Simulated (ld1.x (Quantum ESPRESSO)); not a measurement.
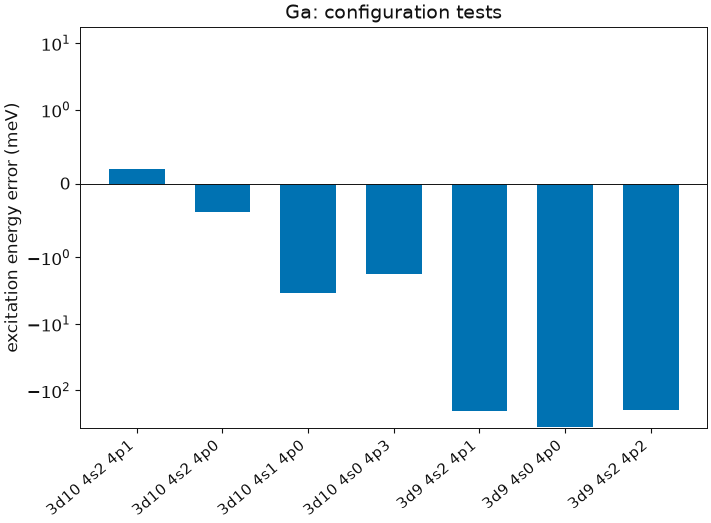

Errors, all-electron minus pseudo, of the energies of valence configurations relative to the unpolarised reference 3d10 4s1.5 4p1.5.

- Worst configuration: 3d9 4s0 4p0 (charge +4): the error is -349 meV on an all-electron energy of +118.74 eV relative to the reference, or 0.29 %.
- Errors in meV: 3d10 4s2 4p1: +0.2; 3d10 4s2 4p0: -0.4; 3d10 4s1 4p0: -3.4; 3d10 4s0 4p3: -1.8; 3d9 4s2 4p1: -200; 3d9 4s0 4p0: -349; 3d9 4s2 4p2: -195.
- Configurations within 10 meV and within 50 meV: 4 and 4 of 7.

**Pseudopotential generation for Ga (part 1 of 2)**

- system: gallium (Ga, Z = 31), core [Ar], reference valence 3d10 4s1.5 4p1.5, valence charge 13.
- method: PAW potential, PBE, scalar-relativistic, made with ld1.x (Quantum ESPRESSO) 7.5

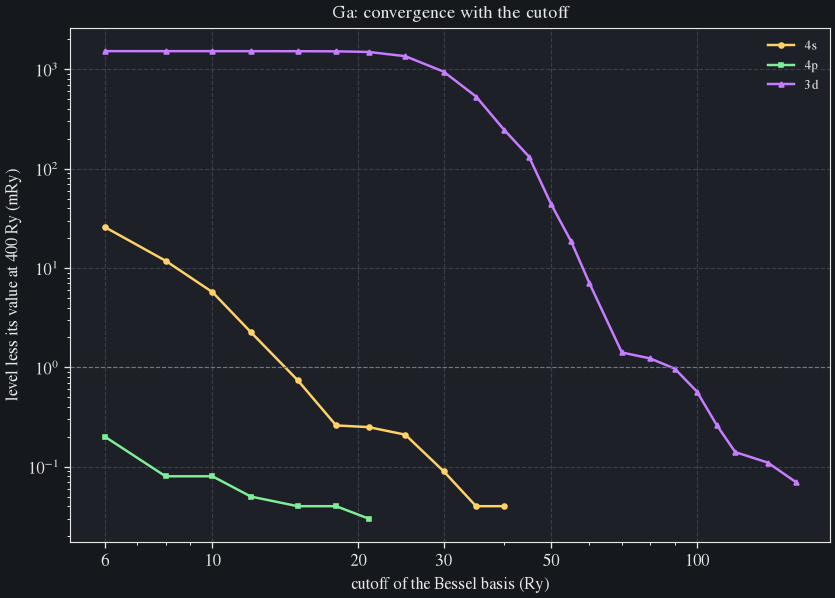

The pseudo-atom Hamiltonian at the reference potential is diagonalised in spherical Bessel functions (20 bohr box) up to the cutoff. Curves: distance of each valence level from its value at 400 Ry.

- Cutoffs for 10 and 1 mRy in the occupation-weighted sum of levels: 90 Ry and 160 Ry, on the ladder of cutoffs that was run.
- Cutoffs from which each level stays within 1 mRy: 4s: 15 Ry; 4p: 6 Ry or less; 3d: 90 Ry.
- Hardest occupied shell: 3d: its level needs 90 Ry to come within 1 mRy, against 15 Ry for 4s.

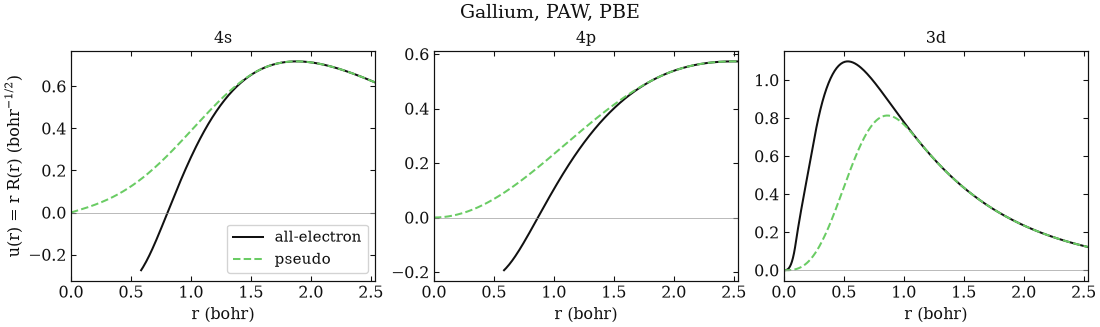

All-electron valence functions (solid) with their pseudo partners (dashed). The innermost oscillations of some all-electron curves aren't drawn. Reference configuration 3d10 4s1.5 4p1.5.

- Matching radii: 4s at 1.65 bohr; 4p at 1.95 bohr; 3d at 1.25 bohr. The curves merge smoothly, so the plot gives these only roughly.
- Nodes of the pseudo-waves: 4s has no node; 4p has no node; 3d has no node.
- Cutoffs needed: 90 Ry (loose) and 160 Ry (tight), as the cutoffs, on a coarse ladder, from which the occupation-weighted sum of valence levels, in a spherical-Bessel basis at the reference potential, stays within 10 and 1 mRy of its value at 400 Ry.

These pictures come from the run below.

## Input
```
 &input
   title='Ga', zed=31., rel=1, dft='PBE', iswitch=3,
   config='[Ar] 3d10 4s1.5 4p1.5',
   nld=3, rlderiv=2.15, eminld=-3.0, emaxld=5.0, deld=0.02
 /
 &inputp
   pseudotype=3, lpaw=.true., tm=.true., lloc=-2, rcloc=1.25,
   nlcc=.true., new_core_ps=.true., rcore=0.85,
   which_augfun='PSQ', rmatch_augfun=0.85,
   file_pseudopw='Ga.UPF', file_wfcaegen='ae.wfc', file_wfcncgen='nc.wfc', file_beta='beta', file_chi='chi', file_wfcusgen='us.wfc'
 /
6
4S  1  0   1.50   0.00  1.40  1.65  0.0
4S  1  0   0.00  -0.40  1.40  1.65  0.0
4P  2  1   1.50   0.00  1.55  1.95  0.0
4P  2  1   0.00   0.25  1.55  1.95  0.0
3D  3  2  10.00   0.00  1.10  1.25  0.0
3D  3  2   0.00  -1.05  1.10  1.25  0.0
 &test
   configts(1)='3d10 4s1.5 4p1.5'
 /
```

## Input of the test run
```
 &input
   title='Ga', zed=31., rel=1, dft='PBE', iswitch=2,
   config='[Ar] 3d10 4s1.5 4p1.5'
 /
 &test
   file_pseudo='Ga.UPF', nconf=8,
   configts(1)='3d10 4s1.5 4p1.5',
   configts(2)='3d10 4s2 4p1',
   configts(3)='3d10 4s2 4p0',
   configts(4)='3d10 4s1 4p0',
   configts(5)='3d10 4s0 4p3',
   configts(6)='3d9 4s2 4p1',
   configts(7)='3d9 4s0 4p0',
   configts(8)='3d9 4s2 4p2'
 /
```

Launched with:
```bash
ld1.x < Ga.in > Ga.out
```

## Log
```
     Program LD1 v.7.5
     --------------------------- All-electron run ----------------------------

     Ga
     scalar relativistic calculation

     atomic number is 31.00
     dft =PBE   lsd =0 sic =0 latt =0  beta=0.20 tr2=1.0E-14
     Exchange-correlation= PBE
                           (   1   4   3   4   0   0   0)
     mesh =1205 r(mesh) = 101.09016 a.u. xmin = -7.00 dx = 0.01250
     1 Ry =  13.60569312 eV, c = 137.03599908

     n l     nl                  e(Ry)          e(Ha)          e(eV)
     1 0     1S 1( 2.00)      -751.9623      -375.9811    -10230.9678
     2 0     2S 1( 2.00)       -92.8495       -46.4248     -1263.2818
     2 1     2P 1( 6.00)       -80.8335       -40.4167     -1099.7953
     3 0     3S 1( 2.00)       -10.9603        -5.4801      -149.1218
     3 1     3P 1( 6.00)        -7.3392        -3.6696       -99.8548
     3 2     3D 1(10.00)        -1.4790        -0.7395       -20.1234
     4 0     4S 1( 1.50)        -0.6997        -0.3499        -9.5201
     4 1     4P 1( 1.50)        -0.2189        -0.1095        -2.9788

     final scf error:  7.3E-15 reached in  29 iterations

     Etot =   -3887.641863 Ry,   -1943.820931 Ha,  -52894.062155 eV

     Ekin =    3953.732871 Ry,    1976.866436 Ha,   53793.276136 eV
     Encl =   -9366.674892 Ry,   -4683.337446 Ha, -127440.104162 eV
     Eh   =    1676.175873 Ry,     838.087936 Ha,   22805.534542 eV
     Exc  =    -150.875714 Ry,     -75.437857 Ha,   -2052.768670 eV

     normalization and overlap integrals

     s(1S/1S) =  1.000000  <r> =   0.0486  <r2> =    0.0032  r(max) =   0.0319
     s(2S/2S) =  1.000000  <r> =   0.2178  <r2> =    0.0560  r(max) =   0.1833
     s(2P/2P) =  1.000000  <r> =   0.1907  <r2> =    0.0446  r(max) =   0.1464
     s(3S/3S) =  1.000000  <r> =   0.6518  <r2> =    0.4906  r(max) =   0.5647
     s(3P/3P) =  1.000000  <r> =   0.6791  <r2> =    0.5441  r(max) =   0.5647
     s(3D/3D) =  1.000000  <r> =   0.8085  <r2> =    0.8566  r(max) =   0.5305
     s(4S/4S) =  1.000000  <r> =   2.3164  <r2> =    6.2373  r(max) =   1.8748
     s(4P/4P) =  1.000000  <r> =   3.3081  <r2> =   13.1771  r(max) =   2.4993

     ------------------------ End of All-electron run ------------------------

     --------------------- Generating PAW atomic setup --------------------

      Generating local potential from pseudized AE potential:
      Matching radius rcloc =   1.2500
      Enforcing V''(0)=0 (lloc=-2)

      Local pseudo, rcloc= 1.241 Estimated cut-off energy=    20.62 Ry

      Computing core charge for nlcc:

       r > 0.85 : true rho core
      Core charge pseudized with two Bessel functions
      Integrated core pseudo-charge :  10.36
      Wfc-us  4S rcutus= 1.634  Estimated cut-off energy=    15.86 Ry
      Wfc-us  4S rcutus= 1.634  Estimated cut-off energy=    16.21 Ry
      Wfc-us  4P rcutus= 1.946  Estimated cut-off energy=    19.02 Ry
      Wfc-us  4P rcutus= 1.946  Estimated cut-off energy=    19.63 Ry
      Wfc-us  3D rcutus= 1.241  Estimated cut-off energy=    76.06 Ry
      Wfc-us  3D rcutus= 1.241  Estimated cut-off energy=    80.53 Ry

     Required augmentation: PSQ   radius:    0.850000

     Q pseudized with Bessel functions
     Expected ecutrho=     543.7297 due to l1=  2   l2=  2

     Estimated PAW energy = -277.477265 Ryd

     The PAW screened D coefficients
     0.68465     0.73286     0.00000     0.00000     0.00000     0.00000
     0.73286     0.78437     0.00000     0.00000     0.00000     0.00000
     0.00000     0.00000     0.23923     0.31628     0.00000     0.00000
     0.00000     0.00000     0.31628     0.41817     0.00000     0.00000
     0.00000     0.00000     0.00000     0.00000    -3.84186    -2.06926
     0.00000     0.00000     0.00000     0.00000    -2.06926    -1.11216

     The PAW descreened D coefficients (US)
     0.73413     0.77562     0.00000     0.00000     0.00000     0.00000
     0.77562     0.81945     0.00000     0.00000     0.00000     0.00000
     0.00000     0.00000     0.34806     0.46339     0.00000     0.00000
     0.00000     0.00000     0.46339     0.62076     0.00000     0.00000
     0.00000     0.00000     0.00000     0.00000     0.89700     0.61278
     0.00000     0.00000     0.00000     0.00000     0.61278     0.40574

     ------------------- End of pseudopotential generation -------------------

     --------------------------- All-electron run ----------------------------

     Ga
     scalar relativistic calculation

     atomic number is 31.00
     dft = SLA  PW   PBX  PBC   lsd =0 sic =0 latt =0  beta=0.20 tr2=1.0E-14
     Exchange-correlation=  SLA  PW   PBX  PBC
                           (   1   4   3   4   0   0   0)
     mesh =1205 r(mesh) = 101.09016 a.u. xmin = -7.00 dx = 0.01250
     1 Ry =  13.60569312 eV, c = 137.03599908

     n l     nl                  e(Ry)          e(Ha)          e(eV)
     1 0     1S 1( 2.00)      -751.9623      -375.9811    -10230.9678
     2 0     2S 1( 2.00)       -92.8495       -46.4248     -1263.2818
     2 1     2P 1( 6.00)       -80.8335       -40.4167     -1099.7953
     3 0     3S 1( 2.00)       -10.9603        -5.4801      -149.1218
     3 1     3P 1( 6.00)        -7.3392        -3.6696       -99.8548
     3 2     3D 1(10.00)        -1.4790        -0.7395       -20.1234
     4 0     4S 1( 1.50)        -0.6997        -0.3499        -9.5201
     4 1     4P 1( 1.50)        -0.2189        -0.1095        -2.9788

     final scf error:  7.3E-15 reached in  29 iterations

     Etot =   -3887.641863 Ry,   -1943.820931 Ha,  -52894.062155 eV

     Ekin =    3953.732871 Ry,    1976.866436 Ha,   53793.276136 eV
     Encl =   -9366.674892 Ry,   -4683.337446 Ha, -127440.104162 eV
     Eh   =    1676.175873 Ry,     838.087936 Ha,   22805.534542 eV
     Exc  =    -150.875714 Ry,     -75.437857 Ha,   -2052.768670 eV

     normalization and overlap integrals

     s(1S/1S) =  1.000000  <r> =   0.0486  <r2> =    0.0032  r(max) =   0.0319
     s(2S/2S) =  1.000000  <r> =   0.2178  <r2> =    0.0560  r(max) =   0.1833
     s(2P/2P) =  1.000000  <r> =   0.1907  <r2> =    0.0446  r(max) =   0.1464
     s(3S/3S) =  1.000000  <r> =   0.6518  <r2> =    0.4906  r(max) =   0.5647
     s(3P/3P) =  1.000000  <r> =   0.6791  <r2> =    0.5441  r(max) =   0.5647
     s(3D/3D) =  1.000000  <r> =   0.8085  <r2> =    0.8566  r(max) =   0.5305
     s(4S/4S) =  1.000000  <r> =   2.3164  <r2> =    6.2373  r(max) =   1.8748
     s(4P/4P) =  1.000000  <r> =   3.3081  <r2> =   13.1771  r(max) =   2.4993

     ------------------------ End of All-electron run ------------------------

     Computing logarithmic derivative in   2.13781
     Computing logarithmic derivative in   2.13781
     Computing the partial wave expansion
     R is outside the sphere for l=    0 j= 0.00
     R is outside the sphere for l=    0 j= 0.00
     R is outside the sphere for l=    1 j= 0.00
     R is outside the sphere for l=    1 j= 0.00
     R is outside the sphere for l=    2 j= 0.00
     R is outside the sphere for l=    2 j= 0.00

     ---------------------- Testing the pseudopotential ----------------------

     Ga
     scalar relativistic calculation

     atomic number is 31.00   valence charge is 13.00
     dft = SLA  PW   PBX  PBC   lsd =0 sic =0 latt =0  beta=0.20 tr2=1.0E-14
     mesh =1205 r(mesh) = 101.09016 xmin = -7.00 dx = 0.01250

     n l     nl             e AE (Ry)        e PS (Ry)    De AE-PS (Ry)
     3 2     3D   1(10.00)       -1.47904       -1.47906        0.00002
     1 0     4S   1( 1.50)       -0.69971       -0.69972        0.00000
     2 1     4P   1( 1.50)       -0.21894       -0.21894        0.00000

     eps = 8.1E-18  iter =  6

     Etot =   -3887.641863 Ry,   -1943.820931 Ha,  -52894.062155 eV
     Etotps =  -277.477329 Ry,    -138.738664 Ha,   -3775.271386 eV

     Ekin =     268.387694 Ry,     134.193847 Ha,    3651.600599 eV
     Encl =    -539.661105 Ry,    -269.830553 Ha,   -7342.463388 eV
     Ehrt =     144.671767 Ry,      72.335883 Ha,    1968.359663 eV
     Ecxc =    -150.875684 Ry,     -75.437842 Ha,   -2052.768260 eV
     (Ecc =     -25.444500 Ry,     -12.722250 Ha,    -346.190064 eV)

     ---------------------- End of pseudopotential test ----------------------
```

## Output of the test run (extracts)
```
     ---------------------- Testing the pseudopotential ----------------------

     Ga
     scalar relativistic calculation

     atomic number is 31.00   valence charge is 13.00
     dft =SLA  PW   PBX  PBC   lsd =0 sic =0 latt =0  beta=0.20 tr2=1.0E-14
     mesh =1205 r(mesh) = 101.09016 xmin = -7.00 dx = 0.01250

     n l     nl             e AE (Ry)        e PS (Ry)    De AE-PS (Ry)
     3 2     3D   1(10.00)       -1.47904       -1.47906        0.00002
     1 0     4S   1( 1.50)       -0.69971       -0.69972        0.00000
     2 1     4P   1( 1.50)       -0.21894       -0.21894        0.00000

     eps = 8.2E-18  iter =  6

     Etot =   -3887.641863 Ry,   -1943.820931 Ha,  -52894.062155 eV
     Etotps =  -277.477329 Ry,    -138.738664 Ha,   -3775.271386 eV

     Ekin =     268.387694 Ry,     134.193847 Ha,    3651.600599 eV
     Encl =    -539.661105 Ry,    -269.830553 Ha,   -7342.463388 eV
     Ehrt =     144.671767 Ry,      72.335883 Ha,    1968.359663 eV
     Ecxc =    -150.875684 Ry,     -75.437842 Ha,   -2052.768260 eV
     (Ecc =     -25.444500 Ry,     -12.722250 Ha,    -346.190064 eV)

     ---------------------- End of pseudopotential test ----------------------

     ---------------------- Testing the pseudopotential ----------------------

     Ga
     scalar relativistic calculation

     atomic number is 31.00   valence charge is 13.00
     dft =SLA  PW   PBX  PBC   lsd =0 sic =0 latt =0  beta=0.20 tr2=1.0E-14
     mesh =1205 r(mesh) = 101.09016 xmin = -7.00 dx = 0.01250

     n l     nl             e AE (Ry)        e PS (Ry)    De AE-PS (Ry)
     3 2     3D   1(10.00)       -1.40782       -1.40784        0.00002
     1 0     4S   1( 2.00)       -0.65769       -0.65767       -0.00002
     2 1     4P   1( 1.00)       -0.18956       -0.18956       -0.00000

     eps = 5.2E-15  iter =  9

     Etot =   -3887.879138 Ry,   -1943.939569 Ha,  -52897.290452 eV
     Etotps =  -277.714619 Ry,    -138.857310 Ha,   -3778.499885 eV
     dEtot_ae =      -0.237276 Ry
     dEtot_ps =      -0.237290 Ry,   Delta E=       0.000015 Ry

     Ekin =     268.600904 Ry,     134.300452 Ha,    3654.501479 eV
     Encl =    -540.890846 Ry,    -270.445423 Ha,   -7359.194866 eV
     Ehrt =     145.514158 Ry,      72.757079 Ha,    1979.820977 eV
     Ecxc =    -150.938835 Ry,     -75.469418 Ha,   -2053.627476 eV
     (Ecc =     -25.444500 Ry,     -12.722250 Ha,    -346.190064 eV)

     ---------------------- End of pseudopotential test ----------------------

     ---------------------- Testing the pseudopotential ----------------------

     Ga
     scalar relativistic calculation

     atomic number is 31.00   valence charge is 13.00
     dft =SLA  PW   PBX  PBC   lsd =0 sic =0 latt =0  beta=0.20 tr2=1.0E-14
     mesh =1205 r(mesh) = 101.09016 xmin = -7.00 dx = 0.01250

     n l     nl             e AE (Ry)        e PS (Ry)    De AE-PS (Ry)
     3 2     3D   1(10.00)       -2.01549       -2.01514       -0.00034
     1 0     4S   1( 2.00)       -1.20034       -1.20032       -0.00002
     2 1     4P   1( 0.00)       -0.66647       -0.66646       -0.00001

     eps = 1.1E-15  iter =  9

     Etot =   -3887.461073 Ry,   -1943.730537 Ha,  -52891.602393 eV
     Etotps =  -277.296512 Ry,    -138.648256 Ha,   -3772.811242 eV
     dEtot_ae =       0.180789 Ry
     dEtot_ps =       0.180817 Ry,   Delta E=      -0.000028 Ry

     Ekin =     268.240996 Ry,     134.120498 Ha,    3649.604678 eV
     Encl =    -532.972295 Ry,    -266.486147 Ha,   -7251.457486 eV
     Ehrt =     138.014230 Ry,      69.007115 Ha,    1877.779262 eV
     Ecxc =    -150.579443 Ry,     -75.289722 Ha,   -2048.737695 eV
     (Ecc =     -25.444500 Ry,     -12.722250 Ha,    -346.190064 eV)

     ---------------------- End of pseudopotential test ----------------------

     ---------------------- Testing the pseudopotential ----------------------

     Ga
     scalar relativistic calculation

     atomic number is 31.00   valence charge is 13.00
     dft =SLA  PW   PBX  PBC   lsd =0 sic =0 latt =0  beta=0.20 tr2=1.0E-14
     mesh =1205 r(mesh) = 101.09016 xmin = -7.00 dx = 0.01250

     n l     nl             e AE (Ry)        e PS (Ry)    De AE-PS (Ry)
     3 2     3D   1(10.00)       -2.89274       -2.89253       -0.00020
     1 0     4S   1( 1.00)       -1.91606       -1.91624        0.00018
     2 1     4P   1( 0.00)       -1.30377       -1.30384        0.00008

     eps = 3.2E-15  iter =  7

     Etot =   -3885.908206 Ry,   -1942.954103 Ha,  -52870.474558 eV
     Etotps =  -275.743420 Ry,    -137.871710 Ha,   -3751.680356 eV
     dEtot_ae =       1.733656 Ry
     dEtot_ps =       1.733909 Ry,   Delta E=      -0.000252 Ry

     Ekin =     266.747945 Ry,     133.373973 Ha,    3629.290688 eV
     Encl =    -520.472698 Ry,    -260.236349 Ha,   -7081.391814 eV
     Ehrt =     128.001835 Ry,      64.000918 Ha,    1741.553690 eV
     Ecxc =    -150.020503 Ry,     -75.010251 Ha,   -2041.132919 eV
     (Ecc =     -25.444500 Ry,     -12.722250 Ha,    -346.190064 eV)

     ---------------------- End of pseudopotential test ----------------------

     ---------------------- Testing the pseudopotential ----------------------

     Ga
     scalar relativistic calculation

     atomic number is 31.00   valence charge is 13.00
     dft =SLA  PW   PBX  PBC   lsd =0 sic =0 latt =0  beta=0.20 tr2=1.0E-14
     mesh =1205 r(mesh) = 101.09016 xmin = -7.00 dx = 0.01250

     n l     nl             e AE (Ry)        e PS (Ry)    De AE-PS (Ry)
     3 2     3D   1(10.00)       -1.67078       -1.67096        0.00018
     1 0     4S   1( 0.00)       -0.80735       -0.80744        0.00008
     2 1     4P   1( 3.00)       -0.29537       -0.29538        0.00001

     eps = 6.6E-15  iter = 13

     Etot =   -3886.896388 Ry,   -1943.448194 Ha,  -52883.919461 eV
     Etotps =  -276.731722 Ry,    -138.365861 Ha,   -3765.126892 eV
     dEtot_ae =       0.745474 Ry
     dEtot_ps =       0.745607 Ry,   Delta E=      -0.000132 Ry

     Ekin =     267.698216 Ry,     133.849108 Ha,    3642.219776 eV
     Encl =    -536.163867 Ry,    -268.081934 Ha,   -7294.881042 eV
     Ehrt =     142.453129 Ry,      71.226564 Ha,    1938.173553 eV
     Ecxc =    -150.719200 Ry,     -75.359600 Ha,   -2050.639179 eV
     (Ecc =     -25.444500 Ry,     -12.722250 Ha,    -346.190064 eV)

     ---------------------- End of pseudopotential test ----------------------
```

(Continued in part 2.) Outcome of the run: generated.

The calculation behind this took 1.9 s of wall time on one thread (processor not recorded).
